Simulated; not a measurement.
# ZnCd3O4: one candidate of a structure search, part 2 of 3

Aim: relax a trial structure of ZnCd3O4 and see where it ends.

DFT PBE, scalar-relativistic, plane waves, PAW.

**4. A loose first relaxation**

File input.yaml:

```yaml
crystal:
  lattice:
    - [3.51568799, 0.0, 0.0]
    - [0.0, 3.51568799, 0.0]
    - [0.0, 0.0, 9.94386728]
  atoms:
    - { symbol: Zn, position: [0.0, 0.0, 0.5] }
    - { symbol: Cd, position: [0.0, 0.0, 0.0] }
    - { symbol: Cd, position: [0.5, 0.5, 0.25] }
    - { symbol: Cd, position: [0.5, 0.5, 0.75] }
    - { symbol: O, position: [0.0, 0.0, 0.25] }
    - { symbol: O, position: [0.5, 0.5, 0.5] }
    - { symbol: O, position: [0.0, 0.0, 0.75] }
    - { symbol: O, position: [0.5, 0.5, 0.0] }
basis:
  ecutwfc: 420
kpoints:
  mp_grid: { grid: [6, 6, 2] }
hamiltonian:
  xc: pbe
scf:
  occupations: { method: gaussian, width: 0.1 }
  lower_state_search: "off"
output:
  forces: true
  stress: true
  eigenvalues: true
relax:
  adjacent_minimum: "off"
  f_tol: 0.04
  max_steps: 70
  cell: { stress_tol: 0.4 }
```

The run is started by

```console
dft run input.yaml --threads 1 --pin off --max-ram 2560MiB --backend cpu --events-out ev --progress --plain --runs-dir out
```

Output:

```text
Warning: RAYON_NUM_THREADS=1 ignored (pool sized by the plan → 1); use --threads N
Engine: dft, x86_64-unknown-linux-gnu
Pseudopotentials: kind: paw
Pseudopotential: Zn, paw, valence charge 12, recommended cutoff 420 eV (normal), Zn.paw
Pseudopotential: Cd, paw, valence charge 20, recommended cutoff 420 eV (normal), Cd.paw
Pseudopotential: O, paw, valence charge 6, recommended cutoff 420 eV (normal), O.paw
Functional definition: PBE
  parameter kappa = 0.804
  parameter beta = 0.06672455060314922
  exchange = pbe_x(kappa = kappa, mu = beta*pi^2/3)
  correlation = pbe_c(beta = beta)
Crystal: 8 atoms, lattice volume = 122.907 Å³
Basis set: ecut = 420 eV, 2413 PW (Γ), exchange–correlation on 48×48×144 points (8 copies of the dense FFT grid, shifted against one another)
Bands: 58, of which v1, the nominal top of the filled ones, is band 48 counted from 1 (47 counted from 0)
Symmetry: 16 space group operations
Space group: P4/mmm (ITA 123), of the structure as read, at distance tolerance 5.0e-5 Å
k-points: 20 of 72
Non-local potential: Zn, projectors of the file, l = 0: 2, l = 1: 2, l = 2: 3, l = 3: 1
Non-local potential: Cd, projectors of the file, l = 0: 3, l = 1: 2, l = 2: 2, l = 3: 1
Non-local potential: O, projectors of the file, l = 0: 2, l = 1: 2, l = 2: 1
PAW form: soft (Blöchl's): semilocal exchange-correlation on the pseudo side does not see the compensation charge
PAW one-centre angular grid: Zn, 590 points (default); XC on 64 Gauss nodes
PAW one-centre angular grid: Cd, 590 points (default); XC on 64 Gauss nodes
PAW one-centre angular grid: O, 110 points (default); XC on 64 Gauss nodes
Initial density: superposition of atomic densities (neutral atoms: chi_scale 0, normalization atom), corrected by the library's trained network
Initial wavefunctions: pseudopotential atomic-orbital guess
Functional: x = pbe(κ = 0.804, μ = 0.2195149727645171), c = pbe(β = 0.06672455060314922)
SCF iter   1: F=—  HF=-30349.173278 eV  |F-HF|=—  |Δ(HF+E_count)|=         —  Δρ=1.94e-3  dr2=4.80e-3  ethr=1.77e-3  ⟨swp⟩=5.5  Hψ=3808  notcnv=0  defer=13
preconditioner: auto → LDOS  [insulator: Δε(μ)=0.814 eV  Ē_g=12.103 eV  σ=0.100 eV  W_gap=0.86  n_scr=48 (ndim 8)  ℏωp=28.4 eV  f_vac=0.011  D(μ)=0.76/eV (n_scr^D=2)  ε∞_Penn≈6.5  β→1.0]
SCF iter   2: F=—  HF=-30349.176348 eV  |F-HF|=—  |Δ(HF+E_count)|=   3.07e-3  Δρ=2.75e-3  dr2=9.62e-3  ethr=5.00e-6  ⟨swp⟩=2.0  Hψ=2073  notcnv=0  defer=24
SCF iter   3: F=—  HF=-30349.174433 eV  |F-HF|=—  |Δ(HF+E_count)|=   1.92e-3  Δρ=7.03e-4  dr2=6.06e-4  ethr=5.00e-6  ⟨swp⟩=2.0  Hψ=1767  notcnv=0  defer=24
SCF iter   4: F=—  HF=-30349.174281 eV  |F-HF|=—  |Δ(HF+E_count)|=   1.52e-4  Δρ=9.62e-5  dr2=4.75e-5  ethr=6.31e-7  ⟨swp⟩=2.0  Hψ=1721  notcnv=0  defer=24
SCF iter   5: F=—  HF=-30349.174010 eV  |F-HF|=—  |Δ(HF+E_count)|=   2.71e-4  Δρ=4.19e-5  dr2=1.90e-6  ethr=4.95e-8  ⟨swp⟩=2.1  Hψ=1697  notcnv=0  defer=24
SCF iter   6: F=-30349.174010 eV  HF=-30349.174010 eV  |F-HF|=7.15e-8  |Δ(HF+E_count)|=   2.62e-8  Δρ=9.67e-6  dr2=4.80e-8  ethr=1.04e-10  ⟨swp⟩=7.3  Hψ=5492  notcnv=0
SCF 1 converged in 6 iterations: F = -30349.174010 eV  dr2 = 4.80e-8
relax step   1: F+E_penalty+E_count = -30349.17400958 eV  Δ(F+E_penalty+E_count) = +0.000e0 eV  max|allowed force component| = 4.373e-1 eV/Å  Δτ_max = 0.0000 Å  P = -15.494 GPa  Ω = 122.907 Å³  (6 SCF iters, dr2 threshold 1.00e-7 eV, accepted)
Crystal: 8 atoms, lattice volume = 105.883 Å³
Basis set: ecut = 420 eV, 2111 PW (Γ), exchange–correlation on 48×48×144 points (8 copies of the dense FFT grid, shifted against one another)
Initial density: handed on by an earlier stage of this run
Initial wavefunctions: those handed on with the density
iter 1 solved again at ethr=1.27e-4 eV; its pass at ethr=3.10e-3 eV (dr2=1.22e-1 eV) is discarded
SCF iter   1: F=—  HF=-30350.428538 eV  |F-HF|=—  |Δ(HF+E_count)|=         —  Δρ=1.01e-2  dr2=1.18e-1  ethr=1.27e-4  ⟨swp⟩=1.6  Hψ=4903  notcnv=0
preconditioner: auto → Resta (q_TF=auto, 2.684 Å⁻¹)  ε∞=6.5  [insulator: Δε(μ)=1.042 eV  Ē_g=13.101 eV  σ=0.100 eV  W_gap=0.77  n_scr=32 (ndim 8)  ℏωp=30.6 eV  f_vac=0.000  D(μ)=0.70/eV (n_scr^D=2)  ε∞_Penn≈6.5]
SCF iter   2: F=—  HF=-30350.401218 eV  |F-HF|=—  |Δ(HF+E_count)|=   2.73e-2  Δρ=5.24e-3  dr2=3.43e-2  ethr=1.23e-4  ⟨swp⟩=2.5  Hψ=1749  notcnv=0
SCF iter   3: F=—  HF=-30350.395418 eV  |F-HF|=—  |Δ(HF+E_count)|=   5.80e-3  Δρ=2.18e-3  dr2=6.00e-3  ethr=3.58e-5  ⟨swp⟩=2.0  Hψ=1521  notcnv=0
SCF iter   4: F=—  HF=-30350.393964 eV  |F-HF|=—  |Δ(HF+E_count)|=   1.45e-3  Δρ=9.53e-4  dr2=1.14e-3  ethr=6.25e-6  ⟨swp⟩=2.0  Hψ=1640  notcnv=0  defer=2
SCF iter   5: F=—  HF=-30350.393943 eV  |F-HF|=—  |Δ(HF+E_count)|=   2.18e-5  Δρ=3.38e-4  dr2=1.47e-4  ethr=1.18e-6  ⟨swp⟩=2.0  Hψ=1356  notcnv=0  defer=2
SCF iter   6: F=—  HF=-30350.393948 eV  |F-HF|=—  |Δ(HF+E_count)|=   5.44e-6  Δρ=7.39e-5  dr2=5.42e-6  ethr=1.53e-7  ⟨swp⟩=2.0  Hψ=1694  notcnv=0  defer=2
SCF iter   7: F=-30350.393950 eV  HF=-30350.393950 eV  |F-HF|=1.53e-7  |Δ(HF+E_count)|=   2.33e-6  Δρ=2.36e-5  dr2=6.18e-7  ethr=8.33e-10  ⟨swp⟩=8.0  Hψ=5019  notcnv=0
SCF 2 converged in 7 iterations: F = -30350.393950 eV  dr2 = 6.18e-7
relax step   2: F+E_penalty+E_count = -30350.39395025 eV  Δ(F+E_penalty+E_count) = -1.220e0 eV  max|allowed force component| = 5.588e-1 eV/Å  Δτ_max = 0.0463 Å  P = -3.623 GPa  Ω = 105.883 Å³  energy of the carried Pulay correction = +5.180e-2 eV  (7 SCF iters, dr2 threshold 8.00e-7 eV, accepted)
Crystal: 8 atoms, lattice volume = 100.642 Å³
Basis set: ecut = 420 eV, 1991 PW (Γ), exchange–correlation on 48×48×144 points (8 copies of the dense FFT grid, shifted against one another)
iter 1 solved again at ethr=4.47e-5 eV; its pass at ethr=3.10e-3 eV (dr2=4.29e-2 eV) is discarded
SCF iter   1: F=—  HF=-30350.529814 eV  |F-HF|=—  |Δ(HF+E_count)|=         —  Δρ=9.38e-3  dr2=4.24e-2  ethr=4.47e-5  ⟨swp⟩=1.6  Hψ=4840  notcnv=0
preconditioner: auto → Resta (q_TF=auto, 2.707 Å⁻¹)  ε∞=6.5  [insulator: Δε(μ)=1.023 eV  Ē_g=13.384 eV  σ=0.100 eV  W_gap=0.70  n_scr=30 (ndim 8)  ℏωp=31.4 eV  f_vac=0.000  D(μ)=0.62/eV (n_scr^D=2)  ε∞_Penn≈6.5]
SCF iter   2: F=—  HF=-30350.521070 eV  |F-HF|=—  |Δ(HF+E_count)|=   8.74e-3  Δρ=4.59e-3  dr2=9.56e-3  ethr=4.41e-5  ⟨swp⟩=3.0  Hψ=1891  notcnv=0
SCF iter   3: F=—  HF=-30350.520571 eV  |F-HF|=—  |Δ(HF+E_count)|=   4.99e-4  Δρ=1.11e-3  dr2=8.09e-4  ethr=9.96e-6  ⟨swp⟩=2.0  Hψ=1789  notcnv=0
SCF iter   4: F=—  HF=-30350.520332 eV  |F-HF|=—  |Δ(HF+E_count)|=   2.39e-4  Δρ=5.33e-4  dr2=1.90e-4  ethr=8.43e-7  ⟨swp⟩=2.0  Hψ=1699  notcnv=0
SCF iter   5: F=—  HF=-30350.520359 eV  |F-HF|=—  |Δ(HF+E_count)|=   2.76e-5  Δρ=1.70e-4  dr2=2.67e-5  ethr=1.97e-7  ⟨swp⟩=2.0  Hψ=1728  notcnv=0
SCF iter   6: F=—  HF=-30350.520368 eV  |F-HF|=—  |Δ(HF+E_count)|=   8.51e-6  Δρ=5.01e-5  dr2=2.35e-6  ethr=2.79e-8  ⟨swp⟩=2.1  Hψ=1881  notcnv=0
SCF iter   7: F=-30350.520369 eV  HF=-30350.520369 eV  |F-HF|=3.33e-8  |Δ(HF+E_count)|=   1.11e-6  Δρ=9.98e-6  dr2=1.49e-7  ethr=8.33e-10  ⟨swp⟩=6.7  Hψ=4735  notcnv=0
SCF 3 converged in 7 iterations: F = -30350.520369 eV  dr2 = 1.49e-7
relax step   3: F+E_penalty+E_count = -30350.52036898 eV  Δ(F+E_penalty+E_count) = -1.264e-1 eV  max|allowed force component| = 1.049e-1 eV/Å  Δτ_max = 0.1114 Å  P = +2.877 GPa  Ω = 100.642 Å³  energy of the carried Pulay correction = +6.935e-2 eV  (7 SCF iters, dr2 threshold 8.00e-7 eV, accepted)
[... 11 lines left out ...]
relax step   4: F+E_penalty+E_count = -30350.53546345 eV  Δ(F+E_penalty+E_count) = -1.509e-2 eV  max|allowed force component| = 7.660e-2 eV/Å  Δτ_max = 0.0161 Å  P = +0.237 GPa  Ω = 102.614 Å³  energy of the carried Pulay correction = +6.265e-2 eV  (6 SCF iters, dr2 threshold 8.00e-7 eV, accepted)
[... 10 lines left out ...]
relax step   5: F+E_penalty+E_count = -30350.53645684 eV  Δ(F+E_penalty+E_count) = -9.934e-4 eV  max|allowed force component| = 1.364e-2 eV/Å  Δτ_max = 0.0106 Å  P = +0.029 GPa  Ω = 102.846 Å³  energy of the carried Pulay correction = +6.187e-2 eV  (6 SCF iters, dr2 threshold 6.37e-7 eV, accepted)
[... 11 lines left out ...]
relax step   6: F+E_penalty+E_count = -30350.50757858 eV  Δ(F+E_penalty+E_count) = +2.888e-2 eV  max|allowed force component| = 1.662e-2 eV/Å  Δτ_max = 0.0000 Å  P = -0.421 GPa  Ω = 102.846 Å³  stress off target by 7.32e-1 GPa  SCF on the basis re-selected at this cell (its energy is not comparable with the rows above)  (6 SCF iters)
[... 14 lines left out ...]
relax step   7: F+E_penalty+E_count = -30350.50953872 eV  Δ(F+E_penalty+E_count) = -1.960e-3 eV  max|allowed force component| = 8.948e-3 eV/Å  Δτ_max = 0.0030 Å  P = -0.031 GPa  Ω = 102.553 Å³  energy of the carried Pulay correction = +1.008e-3 eV  (6 SCF iters, dr2 threshold 8.00e-7 eV, accepted)
iter 1 solved again at ethr=5.61e-8 eV; its pass at ethr=3.10e-3 eV (dr2=5.38e-5 eV) is discarded
SCF iter   1: F=—  HF=-30350.508664 eV  |F-HF|=—  |Δ(HF+E_count)|=         —  Δρ=2.79e-5  dr2=1.32e-7  ethr=5.61e-8  ⟨swp⟩=3.0  Hψ=6596  notcnv=0
preconditioner: auto → Resta (q_TF=auto, 2.698 Å⁻¹)  ε∞=6.5  [insulator: Δε(μ)=0.922 eV  Ē_g=13.221 eV  σ=0.100 eV  W_gap=0.66  n_scr=30 (ndim 8)  ℏωp=31.1 eV  f_vac=0.000  D(μ)=0.56/eV (n_scr^D=2)  ε∞_Penn≈6.5]
SCF iter   2: F=—  HF=-30350.508709 eV  |F-HF|=—  |Δ(HF+E_count)|=   4.51e-5  Δρ=1.43e-5  dr2=3.85e-8  ethr=1.38e-10  ⟨swp⟩=2.9  Hψ=2190  notcnv=0
iter 3 did not close the SCF: its close was put off for the readings that it lacked (scf_convergence_deferred on its scf_iter line)
SCF iter   3: F=-30350.508709 eV  HF=-30350.508709 eV  |F-HF|=1.12e-8  |Δ(HF+E_count)|=   7.26e-8  Δρ=5.04e-6  dr2=4.97e-9  ethr=4.01e-11  ⟨swp⟩=2.0  Hψ=1872  notcnv=0
iter 4 did not close the SCF: its close was put off for the readings that it lacked (scf_convergence_deferred on its scf_iter line)
SCF iter   4: F=-30350.508709 eV  HF=-30350.508709 eV  |F-HF|=1.58e-9  |Δ(HF+E_count)|=   1.32e-8  Δρ=1.27e-6  dr2=1.08e-9  ethr=5.17e-12  ⟨swp⟩=2.0  Hψ=1881  notcnv=0
iter 5 did not close the SCF: its close was put off for the readings that it lacked (scf_convergence_deferred on its scf_iter line)
SCF iter   5: F=-30350.508709 eV  HF=-30350.508709 eV  |F-HF|=5.82e-11  |Δ(HF+E_count)|=  3.64e-10  Δρ=4.20e-7  dr2=1.57e-10  ethr=1.13e-12  ⟨swp⟩=2.0  Hψ=1564  notcnv=0
SCF iter   6: F=-30350.508709 eV  HF=-30350.508709 eV  |F-HF|=2.18e-11  |Δ(HF+E_count)|=  3.27e-11  Δρ=1.57e-7  dr2=4.06e-11  ethr=1.00e-12  ⟨swp⟩=2.1  Hψ=3006  notcnv=0
SCF 8 converged in 6 iterations: F = -30350.508709 eV  dr2 = 4.06e-11
relax step   8: F+E_penalty+E_count = -30350.50870917 eV  Δ(F+E_penalty+E_count) = +8.295e-4 eV  max|allowed force component| = 8.948e-3 eV/Å  Δτ_max = 0.0000 Å  P = -0.040 GPa  Ω = 102.553 Å³  stress off target by 1.26e-1 GPa  SCF on the basis re-selected at this cell (its energy is not comparable with the rows above)  (6 SCF iters)
basis re-selected at this cell: Δ(F+E_penalty+E_count) = +8.295e-4 eV, ΔP = -0.009 GPa vs the last step (what re-selecting the basis moved, of the pressure what is left beyond the Pulay correction that the steps carried, after the strain that the cell walked since its last selection, with what the two solves' SCF thresholds leave and, on support functions, any second-order correction that the steps lacked; it is no measure of the basis error at this ecutwfc). This SCF's stress stands 1.26e-1 GPa from its target on what of the cell is left free (relax.cell.stress_tol is 4.00e-1 GPa) and its largest allowed force component is 8.95e-3 eV/Å (relax.f_tol is 4.00e-2 eV/Å): within both
SCF converged after 6 iterations
Free energy (F): -30350.508709 eV
Harris-Foulkes:  -30350.508709 eV  (|F-HF|=2.18e-11)
Internal energy: -30350.505900 eV  (E = F + TS)
E sigma→0 (E₀):  -30350.507304 eV
Entropy (-TS):   -0.002809 eV (-0.351 meV/atom)
Fermi energy:    11.495681 eV
--- Per-component energies (eV) ---
  E_band       = -1061.518182
  E_kinetic    = 2340.969217
  E_local      = -11312.520211  (includes V_loc(G=0)·N_el)
  E_nonlocal   = 919.915053
  E_hartree    = 5129.075511
  E_xc         = -959.003701
  E_vxc        = -1089.089881  (∫ρ·V_xc dr)
  E_paw        = -14720.808589  (= ΣΔE_a)
  E_vpaw       = -2178.952467  (= ΣTr[D̂ρ^β])
  E_aug_tail   = 0.009138  (compensation charges beyond the density's cutoff)
  E_ewald      = -11748.142318
  E_smearing   = -0.002809  (= −TS)
  E_closure    = -0.000000  (closes the sum)
  Σ components = -30350.508709   (vs F -30350.508709, Δ=0.00e0)
--- Forces (eV/Å), atoms counted from 1 ---
  atom   1  Zn    -0.00000000    -0.00000000     0.00000000
  atom   2  Cd    -0.00000000    -0.00000000     0.00000000
  atom   3  Cd     0.00000000     0.00000000    -0.00894751
  atom   4  Cd     0.00000000     0.00000000     0.00894751
  atom   5  O      0.00000000     0.00000000    -0.00221942
  atom   6  O     -0.00000000     0.00000000     0.00000000
  atom   7  O      0.00000000     0.00000000     0.00221942
  atom   8  O      0.00000000     0.00000000     0.00000000
  max |Σ_I F_I| component: 1.73e-18 eV/Å
--- Stress (GPa, compression-positive) ---
        0.003551       0.000000       0.000000
        0.000000       0.003551       0.000000
        0.000000       0.000000      -0.125944
  P = ⅓ Tr σ = -0.0396 GPa (-0.396 kbar)
--- Band table (eV; the first three rows and the last of 20) ---
  k-point 0: bands = ["-89.5751", "-88.9993", "-88.9993", "-50.6916", "-50.6541", "-50.6541", "-50.0969", "-50.0969", "-50.0969", "-50.0969", "-50.0945", "-50.0944", "-6.1161", "-5.7418", "-5.6185", "-5.1100", "3.9111", "4.2649", "4.2862", "4.4053", "4.4053", "4.4739", "4.5024", "4.5927", "4.9315", "4.9315", "5.0923", "5.0923", "5.1372", "5.1458", "5.3272", "6.3020", "6.3268", "6.5187", "6.5187", "6.5731", "6.9294", "8.2761", "8.6130", "8.9286", "8.9286", "9.5393", "9.5393", "9.6891", "9.6891", "9.8866", "10.2841", "10.2841", "10.8385", "14.5421", "15.0690", "15.2741", "19.8086", "22.0918", "22.0946", "22.2000", "22.9803", "23.6596"]
  k-point 1: bands = ["-89.5751", "-88.9993", "-88.9993", "-50.6916", "-50.6541", "-50.6541", "-50.0969", "-50.0969", "-50.0969", "-50.0969", "-50.0944", "-50.0944", "-6.0541", "-5.8724", "-5.5573", "-5.1035", "3.9116", "4.3449", "4.4011", "4.4011", "4.4629", "4.5130", "4.5928", "4.6154", "4.8556", "4.9767", "4.9767", "5.0514", "5.0514", "5.1327", "5.1502", "5.9728", "6.3020", "6.5105", "6.5105", "6.5730", "7.7139", "7.9071", "8.9497", "8.9741", "9.0813", "9.0813", "9.2919", "9.2919", "9.7825", "9.7825", "10.2921", "10.2921", "12.4304", "12.9486", "15.4181", "15.6021", "19.3349", "20.9107", "22.1684", "22.6583", "24.1904", "24.1904"]
  k-point 2: bands = ["-89.5750", "-88.9992", "-88.9992", "-50.6914", "-50.6563", "-50.6540", "-50.0990", "-50.0990", "-50.0967", "-50.0967", "-50.0943", "-50.0942", "-6.0015", "-5.6530", "-5.5305", "-5.0772", "3.9290", "4.0994", "4.2008", "4.3143", "4.3648", "4.3949", "4.5044", "4.5976", "4.7907", "4.8851", "4.8854", "4.8967", "4.9838", "5.1205", "5.2620", "6.2494", "6.3448", "6.3547", "6.4527", "6.5484", "7.3710", "7.8553", "8.0366", "8.5913", "8.8887", "9.4290", "9.8058", "9.9257", "10.1070", "10.2217", "10.4377", "10.5356", "12.3891", "15.0443", "15.3036", "15.8557", "19.8658", "20.6482", "20.8745", "21.0727", "22.6342", "22.8851"]
  k-point 19: bands = ["-89.5744", "-88.9987", "-88.9986", "-50.6904", "-50.6618", "-50.6618", "-50.1046", "-50.1046", "-50.1046", "-50.1046", "-50.0933", "-50.0933", "-5.6441", "-5.3392", "-5.3184", "-4.9155", "4.0244", "4.0244", "4.4532", "4.6364", "4.6364", "4.7308", "4.8057", "4.8057", "4.8537", "4.9848", "5.0934", "5.3888", "5.3890", "5.5003", "5.5625", "6.2533", "6.2533", "6.3092", "6.6774", "6.7364", "7.4822", "7.4822", "7.5455", "7.5455", "8.6925", "8.6925", "9.0437", "9.0692", "9.0699", "9.2656", "9.2656", "9.5181", "15.2654", "15.7459", "16.2690", "16.3533", "19.4314", "19.4314", "20.1453", "20.1453", "20.8360", "20.8360"]
--- Relaxed structure (6 steps of the walk, 6 accepted, 2 SCFs on fresh bases) ---
  F+E_penalty+E_count = -30350.50870917 eV   max|allowed force component| = 8.948e-3 eV/Å   (the final SCF, on the basis selected at the relaxed cell)
  cell:  # Å, volume = 102.5530 Å³
    - [3.3257635516407227, 1.2852347290056041e-33, 0.0]
    - [1.2852347290056041e-33, 3.3257635516407227, 0.0]
    - [0.0, 0.0, 9.271834436040916]
  atoms:
    - { symbol: Zn, position: [3.314379115706479e-34, -1.642511292276806e-34, 0.5] }
    - { symbol: Cd, position: [1.8642366916926656e-33, 5.401702039181658e-35, 4.361289795836875e-20] }
    - { symbol: Cd, position: [0.5, 0.5, 0.25855666300039193] }
    - { symbol: Cd, position: [0.5, 0.5, 0.741443336999608] }
    - { symbol: O, position: [1.8649589024818483e-33, 5.532769923144346e-35, 0.2682379049284307] }
    - { symbol: O, position: [0.5, 0.5, 0.5] }
    - { symbol: O, position: [5.4935833006942775e-34, 5.473923118099875e-35, 0.7317620950715692] }
    - { symbol: O, position: [0.5, 0.5, 4.361289795836875e-20] }
```

Run time: 2.5 min. Hardware: 1 thread of Intel Xeon at 2.50GHz (Skylake/Cascade Lake), shared host; peak memory 0.47 GiB.

The steps of the relaxation:

```
step  E - E(step 1) (eV/cell)  largest force component (eV/Å)  pressure (GPa)  volume (Å³)
   1                   0.0000                          0.4373          -15.49       122.91
   2                  -1.2199                          0.5588           -3.62       105.88
   3                  -1.3464                          0.1049            2.88       100.64
   4                  -1.3615                          0.0766            0.24       102.61
   5                  -1.3624                          0.0136            0.03       102.85
   6                  -1.3336                          0.0166           -0.42       102.85
   7                  -1.3355                          0.0089           -0.03       102.55
   8                  -1.3347                          0.0089           -0.04       102.55
```

Step 1 is the start. Steps 6, 8 each repeat the geometry before them on a plane-wave basis chosen anew, so the energy can jump there without any move.

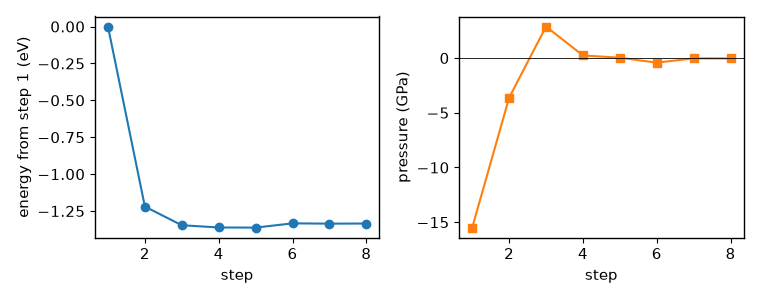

Energy and pressure along the relaxation.

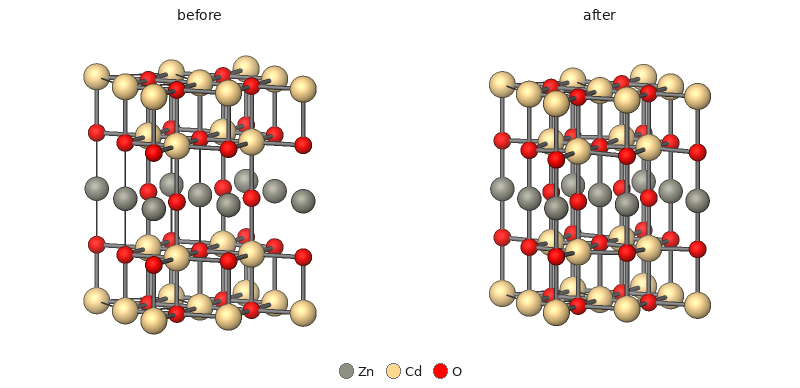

The structure before (left) and after (right) the relaxation, drawn at the same scale.

|  | before | after | change |
| --- | --- | --- | --- |
| a (Å) | 3.516 | 3.326 | -5.4 % |
| b (Å) | 3.516 | 3.326 | -5.4 % |
| c (Å) | 9.944 | 9.272 | -6.8 % |
| volume (Å³/atom) | 15.36 | 12.82 | -16.6 % |
| shortest distance (Å) | 2.486 | 2.149 | -13.6 % |
| space group (0.01 Å) | P4/mmm | P4/mmm | same |

The run keeps the 16 symmetry operations of the start, so it could not have lowered the symmetry.

(Part 2 of 3 ends here.)
